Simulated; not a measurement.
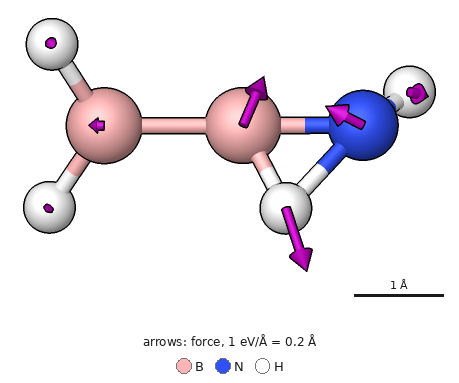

Starting geometry of B$_{2}$NH$_{4}$ (multiplicity 2) with the computed forces as purple arrows. Style: ball-and-stick. Shown face on.

These are results of an electronic-structure code, UKS PBE-D4/def2-SVP, not measurements.

Input file:
```yaml
crystal:
  periodic: [false, false, false]
  atoms:
    - {symbol: B, position_ang: [-1.013064, 0.349296, -1.004433]}
    - {symbol: B, position_ang: [0.073865, -0.025512, 0.073173]}
    - {symbol: N, position_ang: [1.012999, -0.349263, 1.004342]}
    - {symbol: H, position_ang: [-2.005670, -0.311966, -1.119833]}
    - {symbol: H, position_ang: [-0.856909, 1.298959, -1.718304]}
    - {symbol: H, position_ang: [-0.343628, -0.137510, 1.138845]}
    - {symbol: H, position_ang: [1.786074, -0.969343, 0.817646]}
basis:
  gaussian: {orbitals: def2-SVP}
magnetization: {spin_polarized: true, initial_magnetization: 1}
hamiltonian: {xc: pbe, dispersion: d4}
relax: {f_tol: 0.03, max_steps: 250}
```

Command:
```bash
dft run in.yaml --threads 2 --pin off --events-out ev --progress --plain --max-ram 4352MiB
```

### What follows when this structure is relaxed?

It isn't relaxed: the largest force vector, on H6, is 4.13 eV/Å. The final displacements have little in common with the starting forces (cosine between the two patterns 0.11). The atom that moves furthest after the best rigid fit is H6 (1.23 Å). Largest moves by element: H 1.23 Å, N 0.29 Å, B 0.23 Å. Among the contacts that change: B2–H6 1.150 → 2.116 Å, N3–H6 1.380 → 1.024 Å, B1–H4 1.198 → 1.219 Å, B1–B2 1.576 → 1.595 Å. Bonds break: B2–H6 (1.15 → 2.12 Å). The energy falls by 2.770 eV in 12 geometry steps. The largest force component goes from 3.6 to 0.0069 eV/Å. Cost: 14 s on 2 threads of Arm Neoverse V1, on a shared host.
